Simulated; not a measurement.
## Electronic structure of CH₆InNO in real space

Input file:

```
crystal:
  periodic: [false, false, false]
  atoms:
    - {symbol: In, position_ang: [-0.641310, -0.403586, -0.796027]}
    - {symbol: N, position_ang: [1.418431, -0.940766, 0.544501]}
    - {symbol: O, position_ang: [-0.237912, -2.043832, -1.552806]}
    - {symbol: H, position_ang: [1.359825, -1.770436, -0.054535]}
    - {symbol: C, position_ang: [-1.313850, 1.472306, -0.105397]}
    - {symbol: H, position_ang: [1.380672, -1.230556, 1.514543]}
    - {symbol: H, position_ang: [2.308788, -0.483188, 0.388713]}
    - {symbol: H, position_ang: [-2.223224, 1.771404, -0.625416]}
    - {symbol: H, position_ang: [-1.513729, 1.410099, 0.964739]}
    - {symbol: H, position_ang: [-0.537588, 2.218356, -0.278314]}
basis:
  gaussian: {orbitals: def2-TZVPP}
hamiltonian: {xc: pbe0, dispersion: d4}
output: {orbitals: {seedname: orbitals}}
```

Launched as:

```sh
dft run in.yaml --threads 4 --pin off --events-out ev --progress --plain --max-ram 9574MiB
```

The product side of a reaction path; geometry: PBE0-D4/def2-TZVP; core potentials replace the inner electrons of In.

Computed with an electronic-structure code, RKS PBE0-D4/def2-TZVPP.

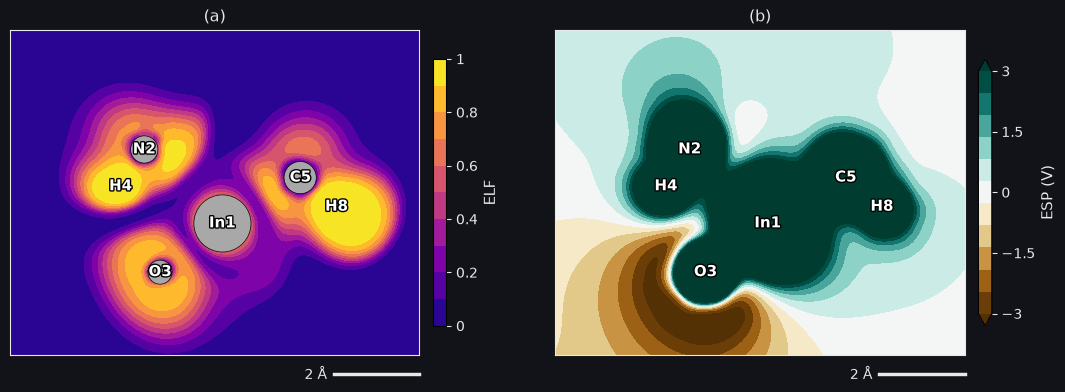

Figure 1. (a) ELF; (b) electrostatic potential on the plane of atoms N2, In1 and O3. Grey discs cover the atomic cores in the ELF map.

**What do the fields say about this system?**

- The section cuts through In, N, O, H and C sites.
- In–O (1.85 Å): the ELF peaks at about 0.75 in the valence shell of O, 0.6 Å from its nucleus, and drops to about 0.20 between the two atoms.
- C–In (2.11 Å): the ELF peaks at about 0.90 in the valence shell of C, 0.7 Å from its nucleus, and drops to about 0.20 between the two atoms.
- In–N (2.52 Å): the ELF peaks at about 0.90 in the valence shell of N, 0.7 Å from its nucleus, and drops to about 0.10 between the two atoms.
- N–H (1.03 Å): the ELF climbs to about 1 towards the hydrogen, as it does in any bond to H: an ordinary covalent bond to hydrogen.
- C–H (1.09 Å): the ELF climbs to about 1 towards the hydrogen (an ordinary covalent bond to hydrogen).
- The ELF also peaks beside O3, away from the bonds: lone-pair regions.
- In this plane, outside the dense part of the molecule, the potential is most negative (−3.9 V) near O3.

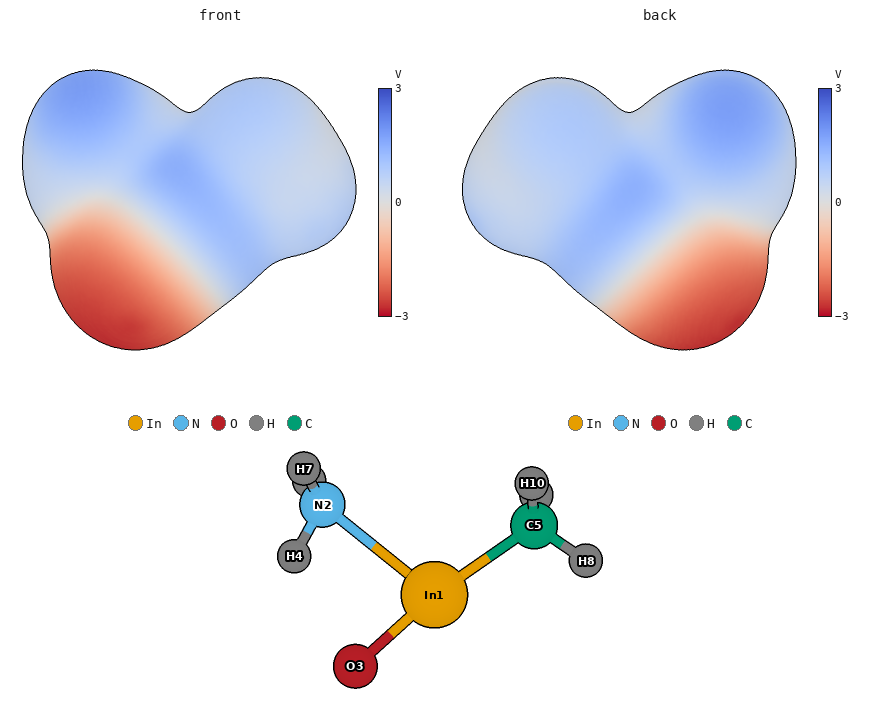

Figure 2. The electrostatic potential painted on the density surface at 0.001 e/bohr³, seen from the front and from behind; red is negative and blue positive. The bare structure is drawn below in the same view.

**Describe the electrostatic potential map.**

The most negative region (about −2.7 V) lies over O3, the most positive (about +1.8 V) over H6 and H7. O3 is a likely acceptor of a hydrogen bond.

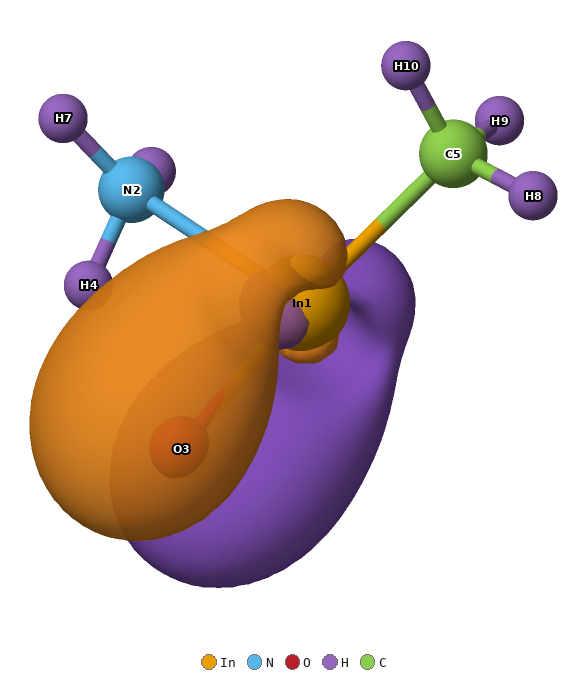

Figure 3. The HOMO−1 at ±0.08 Å⁻³ᐟ² (orange and purple are the two phases), seen at a tilt.

**Where does this orbital lie, and at what energy?**

Its weight (Hirshfeld) is mainly on O3 (about 80 %) and In1 (about 20 %). Its energy is −6.18 eV.

Run time: a run of the PBE0-D4/def2-TZVPP calculation behind this (10 atoms in its input) needed 2.3 s (wall time) on 4 threads of Arm Neoverse V1. The host was shared, so the time is rough. The program was a development build.
